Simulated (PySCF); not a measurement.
## Atomic calculation for Pb²⁺

- system: Pb²⁺, configuration 1s2 2s2 2p6 3s2 3p6 3d10 4s2 4p6 4d10 4f14 5s2 5p6 5d10 6s1 7s1, multiplicity 3.
- method: unrestricted LC-wPBE, def2-TZVPPD with ECP60, scalar-relativistic core potential (PySCF)

**The program's output (extracts)**
```
damping factor = 0
level_shift factor = 0
DIIS = <class 'pyscf.scf.diis.CDIIS'>
diis_start_cycle = 1
diis_space = 10
diis_damp = 0
SCF conv_tol = 1e-09
SCF conv_tol_grad = None
number electrons alpha = 11  beta = 9
XC functionals = LC_WPBE
    O. A. Vydrov and G. E. Scuseria.,  J. Chem. Phys. 125, 234109 (2006)
cycle= 1 E= -191.422736356393  delta_E= -0.00614  |g|= 0.0147  |ddm|= 0.636
cycle= 2 E= -191.42292418779  delta_E= -0.000188  |g|= 0.00321  |ddm|= 0.214
cycle= 3 E= -191.4229486504  delta_E= -2.45e-05  |g|= 0.001  |ddm|= 0.0971
cycle= 4 E= -191.422951395321  delta_E= -2.74e-06  |g|= 0.000345  |ddm|= 0.0344
cycle= 5 E= -191.422951689628  delta_E= -2.94e-07  |g|= 2.32e-05  |ddm|= 0.0142
cycle= 6 E= -191.42295169089  delta_E= -1.26e-09  |g|= 1.43e-06  |ddm|= 0.000846
cycle= 7 E= -191.422951690891  delta_E= -1.36e-12  |g|= 1.04e-07  |ddm|= 1.21e-05
converged SCF energy = -191.422951690891  <S^2> = 2.0004076  2S+1 = 3.0002717
```

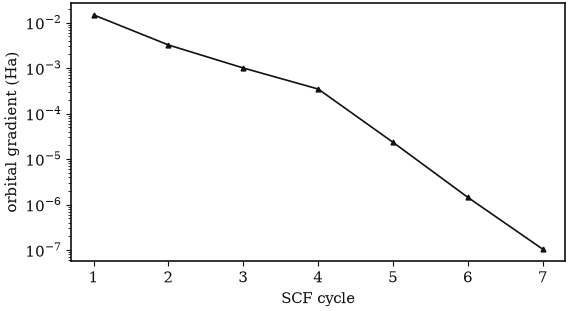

Convergence: orbital gradient against the SCF cycle. The residual falls at every step. It goes from 0.015 to 1.0×10⁻⁷ in 7 steps.

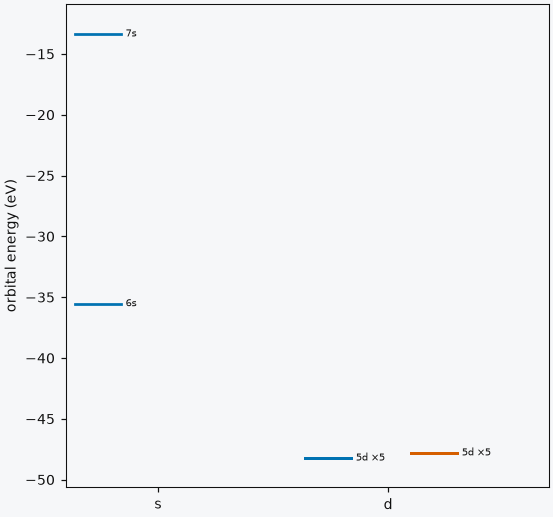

Orbital energies of the mean field, from the top down to −48.2 eV, by angular momentum, α spin at the left of each column and β at the right; ×n counts the orbitals under one label. Empty levels that the record names by l alone aren't drawn. The highest filled orbital is 7s α at −13.3 eV, the lowest empty one s β at −26.1 eV.

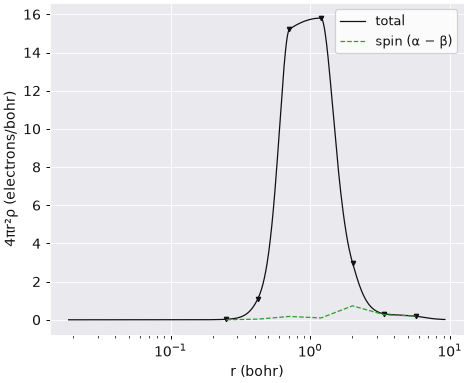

Spherically averaged radial density 4πr²ρ of the mean field (valence electrons alone, under a core potential) and its spin part; markers are the stored points, which are sparse, and the line is a monotone interpolation between them. The largest stored value is 15.8 electrons/bohr at r = 1.2 bohr. Root-mean-square radii of the shells: 5s 0.917, 5p 1.05, 5d 1.38, 6s 2.22, 7s 5.22 bohr.

**The input**
```python
from pyscf import gto, scf, dft, mp, cc
mol = gto.M(atom="Pb 0 0 0", charge=2, spin=2, symmetry="D2h",
            basis="def2-TZVPPD",
            ecp="def2-TZVPPD")
mf = dft.UKS(mol, xc="LC_WPBE")
mf.irrep_nelec = {'Ag': (5, 3), 'B1g': (1, 1), 'B2g': (1, 1), 'B3g': (1, 1), 'B1u': (1, 1), 'B2u': (1, 1), 'B3u': (1, 1)}
mf.kernel()
```

The script is an equivalent of what the driver set up; the driver started from orbitals of its own, so the log can be shorter than this script's would be, and it computed the properties (radii, ⟨L²⟩, response) afterwards. It held the occupations shell by shell, which the script's counts by irreducible representation don't always enforce.

**Results in brief**

| quantity | value |
| --- | --- |
| outcome | converged |
| total energy (valence electrons, under a core potential) | −191.422952 hartree |
| ⟨S²⟩ | 2.000 |
| SCF iterations | 7 |
| hardware | 1 CPU thread, shared host |
| CPU time | 1.5 s (integrals apart) |

**Notes**

The driver held the occupations shell by shell, and empty p levels lie below the filled 7s. This is not the ground configuration of the species.
